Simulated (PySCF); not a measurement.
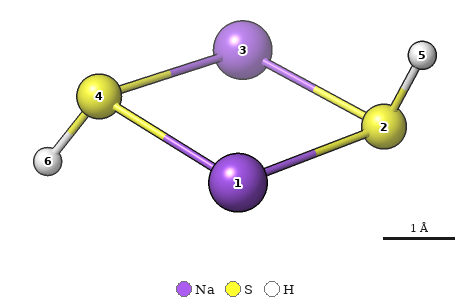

Figure 1. The input geometry (ball-and-stick view, seen at a tilt; atoms are numbered from 1 in the order of the input). Sticks mark near contacts. Bond lengths as drawn: H–S 1.32 Å and Na–S 2.69 to 2.70 Å.

# Polarizability calculation of Na2H2S2

Na2H2S2 ((NaSH)2 ring), computed with HF/def2-TZVP, RHF (PySCF 2.14.0).

The geometry comes from this level: GFN2-xTB.

Input (input.py)
```python
import numpy
from pyscf import gto, scf
from pyscf.prop.polarizability import rhf

mol = gto.Mole()
mol.atom = 'input.xyz'
mol.spin = 0
mol.verbose = 3
mol.max_memory = 40
mol.basis = 'def2-tzvp'
mol.build()

mf = scf.RHF(mol)
mf.max_cycle = 60
mf.direct_scf_tol = 1e-10
mf.conv_tol = 1e-08
mf.kernel()

etot = mf.e_tot
print(f'total energy: {etot:.8f} hartree')
pol = rhf.Polarizability(mf)
alpha = pol.polarizability()
print('isotropic polarizability %.4f bohr^3' % (numpy.trace(alpha) / 3))
alpha_w = pol.polarizability_with_freq(freq=0.0774)
beta = pol.hyper_polarizability()
```

File input.xyz
```
6
H2Na2S2
Na     1.374160     1.073750     0.266360
S      0.874530    -0.628950    -1.769640
Na    -1.282530    -1.190050    -0.243120
S     -0.859500     0.625640     1.694450
H      0.417880     0.130060    -2.749640
H     -0.524530    -0.010460     2.801590
```

Hardware: 1 thread of Arm Neoverse V2, 24 GiB of memory available, shared host.

Launched with:
```bash
OMP_NUM_THREADS=1 python input.py
```

The program's output
```
converged SCF energy = -1120.09757188368
total energy: -1120.09757188 hartree
isotropic polarizability 65.5419 bohr^3
```

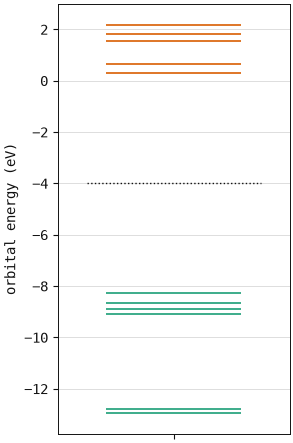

Figure 2. Orbital energies near the frontier; the dotted line parts filled from empty levels, and levels within 0.02 eV of each other stand side by side. Highest filled −8.28 eV, lowest empty 0.31 eV, 8.59 eV apart.

Key numbers

- outcome: converged
- total energy: −1120.097572 hartree
- basis functions: 150
- HOMO: −8.28 eV
- LUMO: 0.31 eV
- dipole moment: 0.55 D
- wall time: 16 min
- peak memory: 0.13 GiB
